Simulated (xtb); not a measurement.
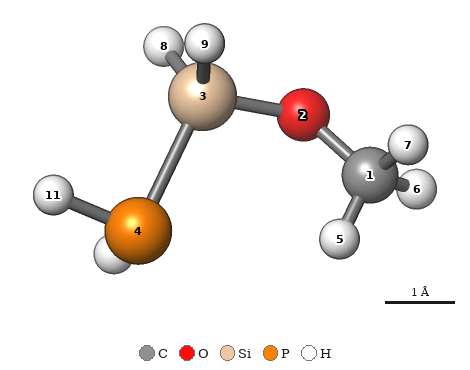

Figure 1. The structure as given in the input (ball-and-stick view, seen on its broad side; atoms are numbered from 1 in the order of the input). Bond lengths as drawn: C–H 1.09 Å, C–O 1.40 Å, H–P 1.38 Å, H–Si 1.46 to 1.47 Å, O–Si 1.62 Å and P–Si 2.25 Å.

Run report: CH7OPSi, geometry relaxation (part 1 of 3)

System: CH7OPSi, SMILES CO[SiH2]P.
Method: GFN2-xTB, ALPB solvent dmso (xtb 6.7.1).

The geometry was optimised with GFN2-xTB.

**Output**
```
* xtb version 6.7.1
   ID    Z sym.   atoms
    1    6 c      1
    2    8 o      2
    3   14 si     3
    4   15 p      4
    5    1 h      5-11

           -------------------------------------------------
          |                Calculation Setup                |
           -------------------------------------------------

          program call               : xtb struc.tmol -o --input xcontrol --gfn 2 --alpb dmso --parallel 1
          coordinate file            : struc.tmol
          omp threads                :                     1

           -------------------------------------------------
          |                 G F N 2 - x T B                 |
           -------------------------------------------------

      * Hamiltonian:
        H0-scaling (s, p, d)           1.850000    2.230000    2.230000
        zeta-weighting                 0.500000
      * Dispersion:
        s8                             2.700000
        a1                             0.520000
        a2                             5.000000
        s9                             5.000000
      * Repulsion:
        kExp                           1.500000    1.000000
        rExp                           1.000000
      * Coulomb:
        alpha                          2.000000
        third order                    shell-resolved
        anisotropic                    true
        a3                             3.000000
        a5                             4.000000
        cn-shift                       1.200000
        cn-exp                         4.000000
        max-rad                        5.000000

      * Solvation model:               ALPB
        Solvent                        dmso
        Parameter file                 internal GFN2-xTB/ALPB
        Dielectric constant                4.6680E+01
        Reference state                gsolv [1 M gas/solution]
        Free energy shift                  7.1947E-03 Eh       4.5147E+00 kcal/mol
        Temperature                        2.9815E+02 K
        Density                            1.1000E+00 kg/L
        Solvent mass                       7.8130E+01 g/mol
        Interaction kernel             P16
        Born radius scaling (c1)           1.7927E+00
        Born radii integrator          GBOBC
        Born offset                        0.0000E+00 a0       0.0000E+00 AA
        H-bond correction              true
        Ion screening                  false
        Surface tension                    1.0000E-05 Eh       1.5569E+01 dyn/cm
        Grid points                               230 per atom

          ...................................................
          :                      SETUP                      :
          :.................................................:
          :  # basis functions                  35          :
          :  # atomic orbitals                  33          :
          :  # shells                           17          :
          :  # electrons                        26          :
          :  max. iterations                   250          :
          :  Hamiltonian                  GFN2-xTB          :
          :  restarted?                      false          :
          :  GBSA solvation                   true          :
          :  PC potential                    false          :
          :  electronic temp.          300.0000000     K    :
          :  accuracy                    1.0000000          :
          :  -> integral cutoff          0.2500000E+02      :
          :  -> integral neglect         0.1000000E-07      :
          :  -> SCF convergence          0.1000000E-05 Eh   :
          :  -> wf. convergence          0.1000000E-03 e    :
          :  Broyden damping             0.4000000          :
          :  net charge                          0          :
          :  unpaired electrons                  0          :
          ...................................................

 iter      E             dE          RMSdq      gap      omega  full diag
   1    -14.0921239 -0.140921E+02  0.781E+00    4.66       0.0  T
   2    -14.1806534 -0.885295E-01  0.377E+00    4.61       1.0  T
   3    -14.1826405 -0.198705E-02  0.247E+00    4.70       1.0  T
   4    -14.1853300 -0.268959E-02  0.739E-01    4.67       1.0  T
   5    -14.1858253 -0.495263E-03  0.623E-01    4.71       1.0  T
   6    -14.1864507 -0.625345E-03  0.266E-01    4.71       1.0  T
   7    -14.1864528 -0.218137E-05  0.118E-01    4.71       1.0  T
   8    -14.1864768 -0.240039E-04  0.314E-02    4.70       1.0  T
   9    -14.1864773 -0.475444E-06  0.159E-02    4.70       1.9  T
  10    -14.1864774 -0.888360E-07  0.613E-03    4.70       4.9  T
  11    -14.1864773  0.862300E-07  0.566E-03    4.70       5.3  T
  12    -14.1864774 -0.101255E-06  0.938E-04    4.70      32.1  T
  13    -14.1864774  0.761894E-09  0.561E-04    4.70      53.8  T

   *** convergence criteria satisfied after 13 iterations ***

         #    Occupation            Energy/Eh            Energy/eV
      -------------------------------------------------------------
         1        2.0000           -0.7750677             -21.0907
       ...           ...                  ...                  ...
         7        2.0000           -0.5264072             -14.3243
         8        2.0000           -0.4649775             -12.6527
         9        2.0000           -0.4537167             -12.3463
        10        2.0000           -0.4486842             -12.2093
        11        2.0000           -0.4376530             -11.9091
        12        2.0000           -0.4247893             -11.5591
        13        2.0000           -0.3804350             -10.3522 (HOMO)
        14                         -0.2075591              -5.6480 (LUMO)
        15                         -0.2009172              -5.4672
        16                         -0.1792237              -4.8769
        17                         -0.1501692              -4.0863
        18                         -0.1231206              -3.3503
       ...                                ...                  ...
        33                          1.0555413              28.7227
      -------------------------------------------------------------
                  HL-Gap            0.1728760 Eh            4.7042 eV
             Fermi-level           -0.2939970 Eh           -8.0001 eV

 SCC (total)                   0 d,  0 h,  0 min,  0.011 sec
 SCC setup                      ...        0 min,  0.000 sec (  3.214%)
 Dispersion                     ...        0 min,  0.000 sec (  0.548%)
 classical contributions        ...        0 min,  0.000 sec (  0.142%)
 integral evaluation            ...        0 min,  0.001 sec ( 13.259%)
 iterations                     ...        0 min,  0.006 sec ( 52.994%)
 molecular gradient             ...        0 min,  0.003 sec ( 27.899%)
 printout                       ...        0 min,  0.000 sec (  1.566%)

         :::::::::::::::::::::::::::::::::::::::::::::::::::::
         ::                     SUMMARY                     ::
         :::::::::::::::::::::::::::::::::::::::::::::::::::::
         :: total energy             -14.068719545686 Eh    ::
         :: total w/o Gsasa/hb       -14.062707577492 Eh    ::
         :: gradient norm              0.005654601907 Eh/a0 ::
         :: HOMO-LUMO gap              4.704194723062 eV    ::
         ::.................................................::
         :: SCC energy               -14.186468796636 Eh    ::
         :: -> isotropic ES            0.034444568613 Eh    ::
         :: -> anisotropic ES          0.001328316146 Eh    ::
         :: -> anisotropic XC          0.002190124857 Eh    ::
         :: -> dispersion             -0.006497400731 Eh    ::
         :: -> Gsolv                  -0.006933288913 Eh    ::
         ::    -> Gelec               -0.000921320720 Eh    ::
         ::    -> Gsasa               -0.012415621525 Eh    ::
         ::    -> Ghb                 -0.000791040717 Eh    ::
         ::    -> Gshift               0.007194694049 Eh    ::
         :: repulsion energy           0.117749250950 Eh    ::
         :: add. restraining           0.000000000000 Eh    ::
         :: total charge              -0.000000000000 e     ::
         :::::::::::::::::::::::::::::::::::::::::::::::::::::

      -----------------------------------------------------------
     |                   =====================                   |
     |                        A N C O P T                        |
     |                   =====================                   |
     |               Approximate Normal Coordinate               |
     |                Rational Function Optimizer                |
      -----------------------------------------------------------
      -----------------------------------------------------------
     |                   =====================                   |
     |                        A N C O P T                        |
     |                   =====================                   |
     |               Approximate Normal Coordinate               |
     |                Rational Function Optimizer                |
      -----------------------------------------------------------

          ...................................................
          :                      SETUP                      :
          :.................................................:
          :   optimization level            normal          :
          :   max. optcycles                   200          :
          :   ANC micro-cycles                  20          :
          :   degrees of freedom                27          :
          :.................................................:
          :   RF solver                   davidson          :
          :   write xtbopt.log                true          :
          :   linear?                        false          :
          :   energy convergence         0.5000000E-05 Eh   :
          :   grad. convergence          0.1000000E-02 Eh/α :
          :   maxmium RF displ.          1.0000000          :
          :   Hlow (freq-cutoff)         0.1000000E-01      :
          :   Hmax (freq-cutoff)         5.0000000          :
          :   S6 in model hess.         20.0000000          :
          ...................................................

generating ANC from exact Hessian ...
Using Lindh-Hessian (1995)
 Shifting diagonal of input Hessian by    9.6258329065712755E-003
 Lowest  eigenvalues of input Hessian
    0.000000    0.000000    0.000000    0.000000    0.000000    0.000000
    0.010000    0.011297    0.011737    0.012878    0.013411    0.015953
    0.024673    0.028745    0.040917    0.048280    0.053383    0.066348
 Highest eigenvalues
    0.686384    0.706528    1.123158    1.133709    1.251569    1.858084

........................................................................
.............................. CYCLE    1 ..............................
........................................................................

 iter      E             dE          RMSdq      gap      omega  full diag
   1    -14.1864774 -0.141865E+02  0.209E-04    4.70       0.0  T
   2    -14.1864774 -0.119806E-09  0.714E-05    4.70     422.0  T
   3    -14.1864774 -0.330740E-10  0.493E-05    4.70     611.9  T
     SCC iter.                  ...        0 min,  0.003 sec
     gradient                   ...        0 min,  0.004 sec
 * total energy  :   -14.0687195 Eh     change       -0.1169486E-08 Eh
   gradient norm :     0.0056554 Eh/α   predicted     0.0000000E+00 (-100.00%)
   displ. norm   :     0.0394660 α      lambda       -0.5589575E-04
   maximum displ.:     0.0211811 α      in ANC's #2, #3, #5, ...

........................................................................
.............................. CYCLE    2 ..............................
........................................................................

 iter      E             dE          RMSdq      gap      omega  full diag
   1    -14.1859379 -0.141859E+02  0.708E-02    4.72       0.0  T
   2    -14.1859383 -0.450442E-06  0.441E-02    4.72       1.0  T
   3    -14.1859383  0.410849E-07  0.108E-02    4.72       2.8  T
   4    -14.1859384 -0.182877E-06  0.656E-03    4.72       4.6  T
   5    -14.1859385 -0.342867E-07  0.310E-03    4.72       9.7  T
   6    -14.1859385 -0.231113E-08  0.226E-03    4.72      13.3  T
   7    -14.1859385 -0.291946E-08  0.795E-04    4.72      37.9  T
   8    -14.1859385 -0.210338E-09  0.410E-04    4.72      73.5  T
     SCC iter.                  ...        0 min,  0.004 sec
     gradient                   ...        0 min,  0.003 sec
 * total energy  :   -14.0687540 Eh     change       -0.3444331E-04 Eh
   gradient norm :     0.0033018 Eh/α   predicted    -0.2799146E-04 ( -18.73%)
   displ. norm   :     0.0519196 α      lambda       -0.3888800E-04
   maximum displ.:     0.0367648 α      in ANC's #2, #3, #6, ...

........................................................................
.............................. CYCLE    3 ..............................
........................................................................

 iter      E             dE          RMSdq      gap      omega  full diag
   1    -14.1857387 -0.141857E+02  0.695E-02    4.71       0.0  T
   2    -14.1857394 -0.670771E-06  0.442E-02    4.71       1.0  T
   3    -14.1857395 -0.188558E-06  0.155E-02    4.71       1.9  T
   4    -14.1857396 -0.165447E-07  0.707E-03    4.71       4.3  T
   5    -14.1857396 -0.688045E-07  0.404E-03    4.71       7.5  T
   6    -14.1857396 -0.626384E-08  0.221E-03    4.71      13.7  T
   7    -14.1857396 -0.132338E-08  0.991E-04    4.71      30.4  T
   8    -14.1857396 -0.485830E-09  0.384E-04    4.71      78.5  T
     SCC iter.                  ...        0 min,  0.004 sec
     gradient                   ...        0 min,  0.003 sec
 * total energy  :   -14.0687669 Eh     change       -0.1289299E-04 Eh
   gradient norm :     0.0014845 Eh/α   predicted    -0.1949466E-04 (  51.20%)
   displ. norm   :     0.0307836 α      lambda       -0.1332225E-04
   maximum displ.:     0.0225241 α      in ANC's #6, #4, #2, ...

........................................................................
.............................. CYCLE    4 ..............................
........................................................................

 iter      E             dE          RMSdq      gap      omega  full diag
   1    -14.1859186 -0.141859E+02  0.671E-02    4.72       0.0  T
   2    -14.1859190 -0.410394E-06  0.425E-02    4.72       1.0  T
   3    -14.1859191 -0.513625E-07  0.105E-02    4.72       2.9  T
   4    -14.1859191 -0.183546E-07  0.683E-03    4.72       4.4  T
   5    -14.1859191 -0.576711E-07  0.368E-03    4.72       8.2  T
   6    -14.1859191 -0.507509E-08  0.159E-03    4.72      18.9  T
   7    -14.1859191 -0.144695E-08  0.583E-04    4.72      51.8  T
   8    -14.1859191 -0.196705E-09  0.165E-04    4.72     182.7  T
     SCC iter.                  ...        0 min,  0.004 sec
     gradient                   ...        0 min,  0.004 sec
 * total energy  :   -14.0687726 Eh     change       -0.5689156E-05 Eh
   gradient norm :     0.0010198 Eh/α   predicted    -0.6662619E-05 (  17.11%)
   displ. norm   :     0.0179091 α      lambda       -0.5982632E-05
   maximum displ.:     0.0131852 α      in ANC's #4, #2, #10, ...

........................................................................
.............................. CYCLE    5 ..............................
........................................................................

 iter      E             dE          RMSdq      gap      omega  full diag
   1    -14.1860027 -0.141860E+02  0.271E-02    4.71       0.0  T
   2    -14.1860029 -0.175796E-06  0.162E-02    4.71       1.9  T
   3    -14.1860029 -0.349297E-07  0.707E-03    4.71       4.3  T
   4    -14.1860029 -0.900123E-08  0.295E-03    4.71      10.2  T
   5    -14.1860029 -0.183980E-08  0.154E-03    4.71      19.6  T
   6    -14.1860029 -0.273191E-08  0.768E-04    4.71      39.2  T
   7    -14.1860029 -0.177648E-09  0.365E-04    4.71      82.6  T
     SCC iter.                  ...        0 min,  0.004 sec
     gradient                   ...        0 min,  0.005 sec
 * total energy  :   -14.0687768 Eh     change       -0.4211607E-05 Eh
   gradient norm :     0.0007695 Eh/α   predicted    -0.2990737E-05 ( -28.99%)
   displ. norm   :     0.0239285 α      lambda       -0.3487626E-05
   maximum displ.:     0.0138572 α      in ANC's #3, #2, #5, ...

   *** GEOMETRY OPTIMIZATION CONVERGED AFTER 5 ITERATIONS ***

------------------------------------------------------------------------
 total energy gain   :        -0.0000572 Eh       -0.0359 kcal/mol
 total RMSD          :         0.0304848 a0        0.0161 Å
 total power (kW/mol):        -0.0300558 (step)   -2.9333 (real)
------------------------------------------------------------------------

 ANCopt (total)                0 d,  0 h,  0 min,  0.051 sec
 optimizer setup                ...        0 min,  0.000 sec (  0.142%)
 model hessian                  ...        0 min,  0.001 sec (  1.938%)
 ANC generation                 ...        0 min,  0.000 sec (  0.640%)
 coordinate transformation      ...        0 min,  0.000 sec (  0.109%)
 single point calculation       ...        0 min,  0.048 sec ( 93.354%)
 optimization log               ...        0 min,  0.001 sec (  1.145%)
 hessian update                 ...        0 min,  0.000 sec (  0.106%)
 rational function              ...        0 min,  0.001 sec (  1.238%)
```

The xtb run behind this (11 atoms in its input) took 0.14 s (wall time) on one thread of Intel Xeon at 2.5 GHz (Skylake/Cascade Lake). Command: `xtb struc.tmol -o --input xcontrol --gfn 2 --alpb dmso --parallel 1 | tee out.txt`. The host was shared, so the time is rough.
